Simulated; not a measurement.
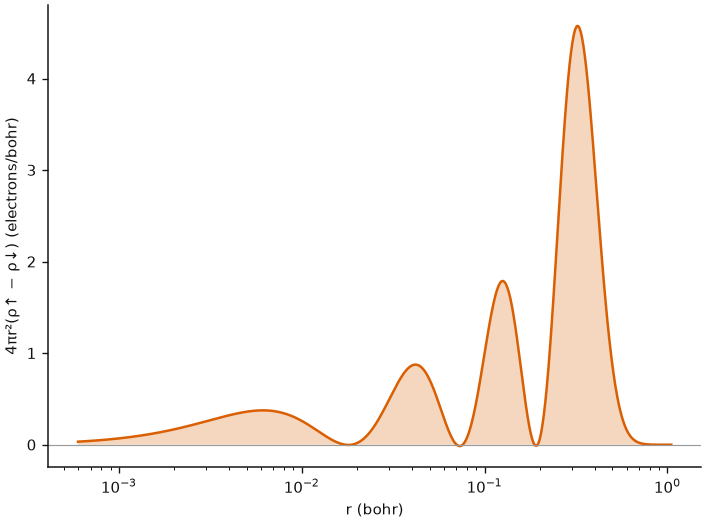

Po⁵⁵⁺ (Z = 84, 29 electrons); electrons: [Ar] 3d10 4s1 (high spin). Theory: scalar-relativistic Kohn-Sham, BLYP, spin-polarised, spherical densities, point nucleus (computed with the in-house radial solver).

The plot shows the radial spin density.

**Read the plot.**

The curve integrates to 1 unpaired electron, held by 4s (+1). Its largest value, 4.58 electrons/bohr, lies near r = 0.32 bohr. Regions of the opposite sign are negligible.

Timing: the run behind this took 0.25 s (wall time) on one thread (processor not recorded).
